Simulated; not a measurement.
```sh
dft run in.yaml --threads 2 --pin off --events-out ev --progress --plain --max-ram 4352MiB
```

```yaml
crystal:
  periodic: [false, false, false]
  atoms:
    - {symbol: Li, position_ang: [-0.189899, -3.392776, 0.634226]}
    - {symbol: Si, position_ang: [-0.232098, -0.323231, -0.034405]}
    - {symbol: F, position_ang: [0.094770, 2.096914, -0.401363]}
    - {symbol: Si, position_ang: [1.500384, -1.326762, 0.949472]}
    - {symbol: H, position_ang: [-0.407611, -0.306708, -1.507372]}
    - {symbol: H, position_ang: [-1.404324, 0.167209, 0.731146]}
    - {symbol: H, position_ang: [0.806642, 2.656786, -0.202548]}
basis:
  gaussian: {orbitals: def2-TZVPP}
total_charge: 1
hamiltonian: {xc: pbe, dispersion: d4}
```

Describe the molecule in this file.

Formula FH₃LiSi₂⁺. Judged by distances it falls into 2 fragments: H2LiSi2, HF. This geometry has Cs symmetry. Coordination: 1 Si trigonal planar; 1 Si bent.

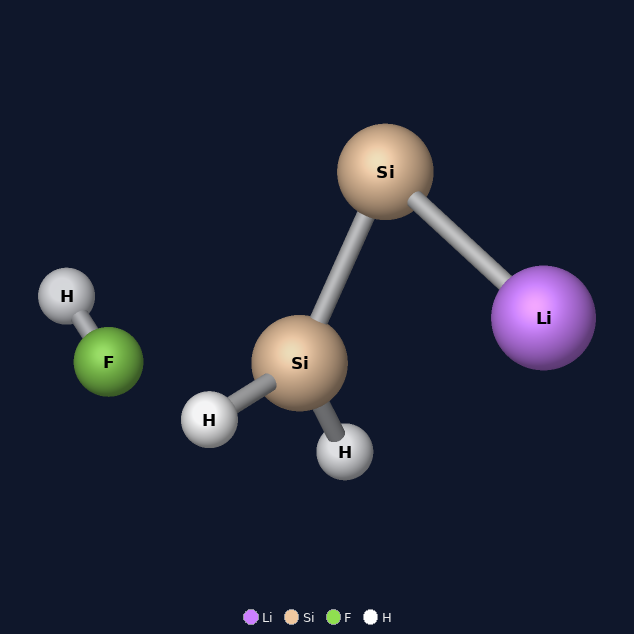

The PBE-D4/def2-TZVPP run behind this (7 atoms in its input) took 2.1 s of wall time on 2 threads of Arm Neoverse V1. The host was shared with other jobs. The program was a development build.
